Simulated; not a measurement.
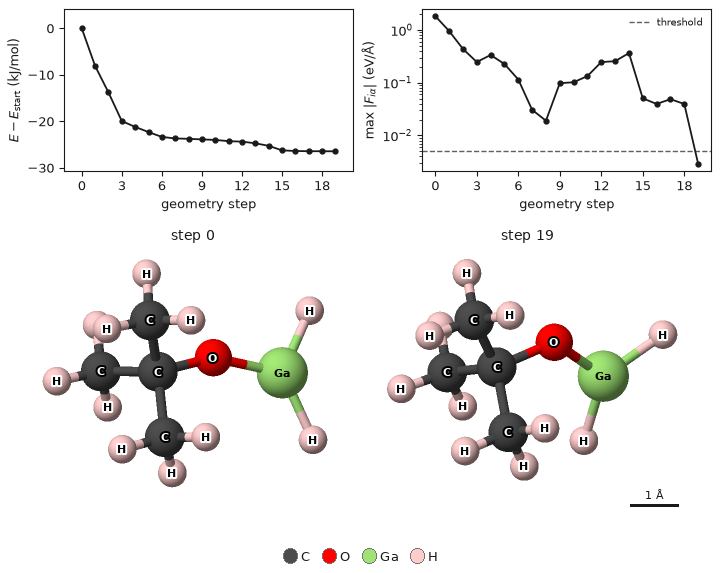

First and last geometry of a relaxation of C4H11GaO, with the history of the run. A ball-and-stick model, seen at a tilt.

The start comes from GFN2-xTB.

Computed with RKS PBE0-D4/def2-TZVP.

The input:
```yaml
crystal:
  periodic: [false, false, false]
  atoms:
    - {symbol: C, position_ang: [-0.644630, -0.855260, 1.282130]}
    - {symbol: C, position_ang: [0.183870, -0.128900, 0.220030]}
    - {symbol: C, position_ang: [1.420480, 0.510280, 0.856580]}
    - {symbol: C, position_ang: [0.600440, -1.105650, -0.881930]}
    - {symbol: O, position_ang: [-0.608490, 0.901490, -0.338380]}
    - {symbol: Ga, position_ang: [-1.597680, 1.662850, -1.485870]}
    - {symbol: H, position_ang: [-1.532230, -1.285730, 0.820550]}
    - {symbol: H, position_ang: [-0.063340, -1.647390, 1.746210]}
    - {symbol: H, position_ang: [-0.961350, -0.149000, 2.046120]}
    - {symbol: H, position_ang: [1.992960, 1.037880, 0.096270]}
    - {symbol: H, position_ang: [2.049020, -0.248950, 1.314320]}
    - {symbol: H, position_ang: [1.112870, 1.226140, 1.614920]}
    - {symbol: H, position_ang: [1.176950, -0.575530, -1.639020]}
    - {symbol: H, position_ang: [-0.290850, -1.520180, -1.352510]}
    - {symbol: H, position_ang: [1.201880, -1.914060, -0.474180]}
    - {symbol: H, position_ang: [-2.029130, 1.037520, -2.843710]}
    - {symbol: H, position_ang: [-2.010790, 3.054460, -0.981530]}
basis:
  gaussian: {orbitals: def2-TZVP}
hamiltonian: {xc: pbe0, dispersion: d4}
relax: {f_tol: 0.005, max_steps: 150}
```

Command:
```bash
dft run in.yaml --threads 4 --pin off --events-out ev --progress --plain --max-ram 11315MiB
```

> What do the curves and the structures tell?

It converged. The atom that moves furthest after the best rigid fit is H16 (1.47 Å). Largest moves by element: H 1.47 Å, O 0.48 Å, Ga 0.31 Å, C 0.27 Å. Near-neighbour distances that change, for instance: O5–Ga6 1.696 → 1.783 Å, Ga6–H17 1.537 → 1.557 Å, Ga6–H16 1.556 → 1.565 Å, C1–C2 1.530 → 1.524 Å. Bond angles that change, for instance: C2–O5–Ga6 157.1° → 127.3°, O5–Ga6–H16 124.9° → 120.0°, H16–Ga6–H17 125.2° → 127.8°. Among other motions, groups turn about C2–O5 by about 40°. After 19 geometry steps the energy has fallen by 26.4 kJ/mol. Largest force component: 1.8 eV/Å at the start, 0.0029 eV/Å at the end.

Time and hardware: the PBE0-D4/def2-TZVP relaxation behind this (17 atoms in its input) took 2.3 min of wall time on 4 threads of Arm Neoverse V2. The host was shared, so the time is rough. The program was a development build.
